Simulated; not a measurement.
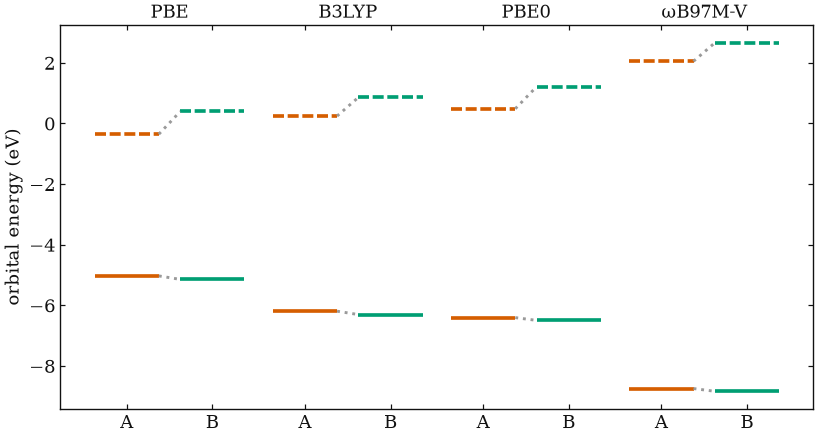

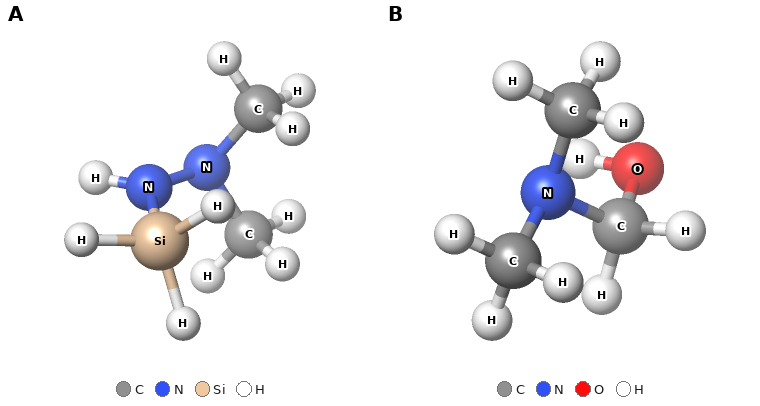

One change: A, C₂H₁₀N₂Si (SMILES CN(C)N[SiH3]), becomes B, C₃H₉NO (SMILES CN(C)CO). SiNH₄ (bound through N) on N is replaced by CH₃O (bound through C). HOMO (solid) and LUMO (dashed) computed in def2-TZVPP at PBE0-D4/def2-TZVP geometries, both minima by their frequencies, gas phase. Empty levels above zero depend strongly on the basis.

### What does the change do to HOMO and LUMO?

PBE: the HOMO falls by 0.11 eV, the LUMO rises by 0.75 eV, and the separation goes from 4.68 to 5.54 eV. B3LYP: the HOMO falls by 0.11 eV, the LUMO rises by 0.62 eV, and the separation goes from 6.44 to 7.17 eV. PBE0: the HOMO falls by 0.09 eV, the LUMO rises by 0.73 eV, and the separation goes from 6.89 to 7.71 eV. ωB97M-V: the HOMO falls by 0.09 eV, the LUMO rises by 0.61 eV, and the separation goes from 10.80 to 11.50 eV.

### Do the functionals agree on the effect?

They agree on the direction for both levels; the HOMO shift lies between −0.11 and −0.09 eV and the LUMO shift between 0.61 and 0.75 eV, while the separations themselves differ by up to 6.1 eV between functionals.

Caveats: one conformer of each flexible molecule.
